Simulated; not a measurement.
# Layer-resolved density of states of CO/Pd(111)

The density of states of CO/Pd(111), projected onto the atoms of each layer (PBE-D3(BJ), 6 × 6 k-points in the plane). Symbols along the top name the layers, the dashed line is the Fermi level. The brightest or darkest 1 % of values share one colour.

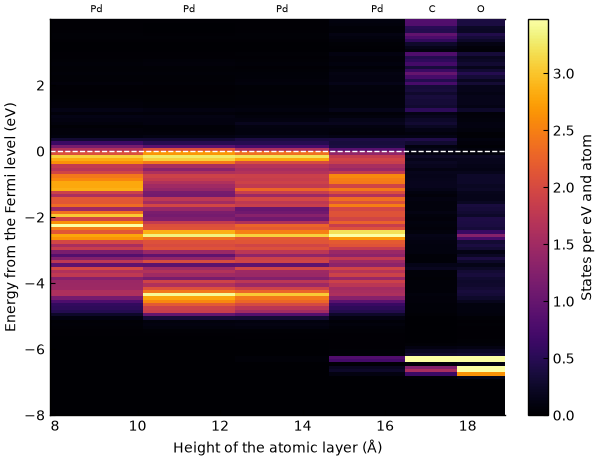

The filled O states in this window gather around −6.4 eV: 67 % of them lie within 0.75 eV of it. Within 1 eV of the Fermi level the Pd layer at 9.0 Å has the most states, 1.40 per eV and atom, and the O layer at 18.3 Å (one atom a cell, where full layers have four) the fewest, 0.12. There is one CO to 26.2 Å² of surface. CO sits on the upper face alone, in fcc hollows; whether it would rather sit elsewhere isn't told here. The lower face is bare.

Unless a measurement is named, the values are calculated.

The run (relaxation of atoms and DOS, PBE-D3(BJ), Pd16CO, 18 atoms, k-mesh 6×6×1, cutoff 420 eV) took 2.4 min on 4 threads of Arm Neoverse V2, shared host.
